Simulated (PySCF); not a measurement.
C7H6N2O (SMILES c1ccn(-c2ncco2)c1)

```xyz
16

C    -2.5195    0.9117   -0.3304
C    -2.6695   -0.4140    0.1506
C    -1.4230   -0.9344    0.3105
N    -0.5109    0.0245   -0.0545
C     0.8425   -0.1374   -0.0259
N     1.4793   -1.2070    0.3435
C     2.8004   -0.8882    0.1982
C     2.8996    0.3827   -0.2601
O     1.6410    0.8759   -0.4076
C    -1.1858    1.1537   -0.4471
H    -3.3118    1.5961   -0.5593
H    -3.5964   -0.9126    0.3506
H    -1.0858   -1.8926    0.6476
H     3.5668   -1.5961    0.4333
H     3.7187    1.0229   -0.5098
H    -0.6532    2.0239   -0.7738
```

Geometry: GFN2-xTB.

Method: PBE0/pcSseg-1, SCF density, gas phase, non-relativistic (PySCF).

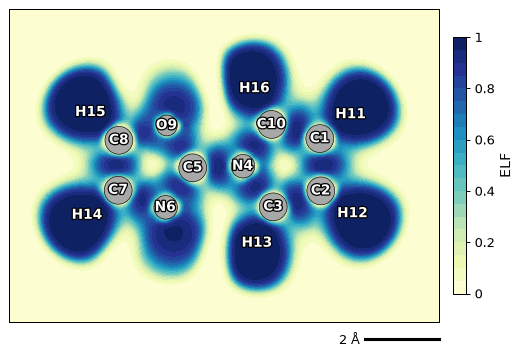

Figure 1. ELF on the molecular plane. Grey discs cover the atomic cores.

What do the fields say about this system?

Answer. The plane passes through C, N, O and H nuclei. C–N (1.30 Å): the ELF peaks at about 0.90 between the atoms; localised, covalent bonding. C–O (1.35 Å): the ELF peaks at about 0.90 between the atoms: a polar covalent bond. C–C (1.35 Å): the ELF peaks at about 0.95 between the atoms, as expected for localised, covalent bonding. C–H (1.07 Å): the ELF climbs to about 1 towards the hydrogen, as it does in any bond to H; a covalent bond by its length. C–N (1.36 Å): the ELF peaks at about 0.95 between the atoms; localised, covalent bonding. The ELF also peaks beside N6 and O9, away from the bonds: lone-pair regions.

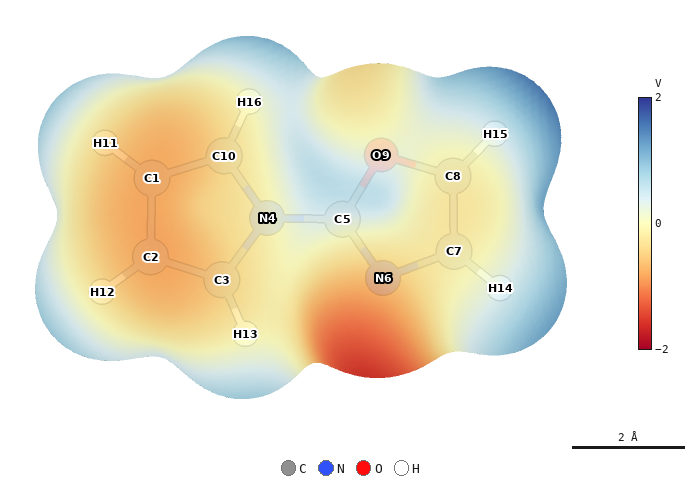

Figure 2. The electrostatic potential painted on the density surface at 0.002 e/bohr³, seen across its widest extent; the colour scale runs from red (negative) to blue (positive).

Where is the surface potential most negative and most positive?

Answer. The most negative region (about −1.5 V) lies over N6, the most positive (about +1.5 V) over H15. N6 is a likely acceptor of a hydrogen bond.

Cost: the PBE0/pcSseg-1 NMR shielding run behind this (16 atoms in its input) needed 24 s of wall time on one thread of AMD EPYC 9R45, with a peak memory of 0.88 GiB. The host was shared with other jobs.
